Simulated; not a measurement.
## Run report: C2H2F2Si, single-point calculation

System: C2H2F2Si.
Method: RPA (PBE)/def2-SVP, RKS.

The geometry was optimised with r2SCAN/def2-SVP.

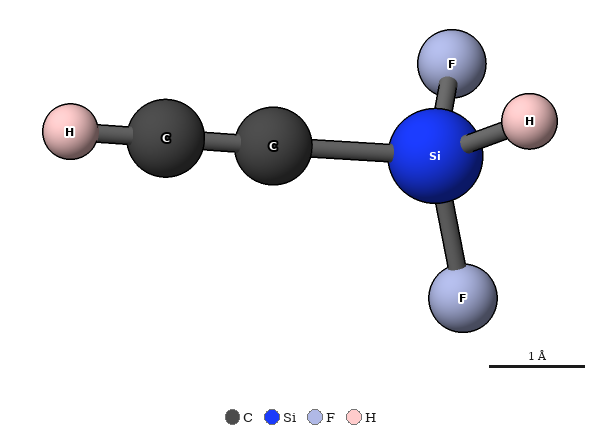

*The structure as given in the input (ball-and-stick view, seen at a tilt).*

The input:
```yaml
crystal:
  periodic: [false, false, false]
  atoms:
    - {symbol: C, position_ang: [0.726940, 0.517746, 1.668868]}
    - {symbol: C, position_ang: [0.124703, 0.191419, 0.659126]}
    - {symbol: Si, position_ang: [-0.823833, -0.288265, -0.811422]}
    - {symbol: F, position_ang: [-0.344373, -1.748373, -1.295520]}
    - {symbol: F, position_ang: [-0.498146, 0.740309, -2.008129]}
    - {symbol: H, position_ang: [1.264214, 0.805066, 2.556382]}
    - {symbol: H, position_ang: [-2.278806, -0.311703, -0.579305]}
basis:
  gaussian:
    orbitals: def2-SVP
hamiltonian:
  xc: pbe
correlation:
  method: rpa
  frozen_orbitals: {C: 1, F: 1, H: 0, Si: 5}
```

Hardware: 1 thread of Arm Neoverse V2, 24 GiB of memory available, shared host.

Run as:
```bash
dft run job.yaml --threads 1 --pin off --max-ram 3480MiB --events-out events.jsonl --progress --plain --runs-dir runs
```

What the program printed:
```
Functional definition: PBE
  name "PBE"
  parameter kappa = 0.804
  parameter beta = 0.06672455060314922
  exchange = pbe_x(kappa = kappa, mu = beta*pi^2/3)
  correlation = pbe_c(beta = beta)
816 factors; integrals over basis functions are off by at most 1.1e-3 eV
mean field evaluation 1: about -15392.2196 eV, gradient 5.5e1 eV
mean field evaluation 2: about -15392.2173 eV, gradient 5.5e1 eV
mean field evaluation 4: about -15398.4729 eV, gradient 1.4e1 eV
mean field evaluation 8: about -15398.9519 eV, gradient 6.2e-1 eV
mean field evaluation 16: about -15398.9508 eV, gradient 2.8e-5 eV
mean field -15398.95081381 eV, -565.9010046239 hartree, gradient 5.4e-7 eV, S^2 0.000000; 0 other end points of the search recorded, 0 dependent functions left out
9 core orbitals not correlated: weight in the atoms' cores, before any rotation towards them, 1.000 or more for the frozen orbitals, at most 0.000 for the correlated occupied ones
reference -15358.75900705 eV, -564.4239829681 hartree; 14, 14 occupied and 61, 61 virtual orbitals, 816 factors
Total energy: -15388.03844776 eV, -565.4999825680 hartree
```

Key numbers:

- outcome: converged
- total energy: −565.499983 hartree
- SCF energy: −565.901006 hartree
- correlation energy: −1.076000 hartree
- basis functions: 84
- SCF solution under orbital rotations: stable
- wall time: 2.8 s
- peak memory: 0.13 GiB
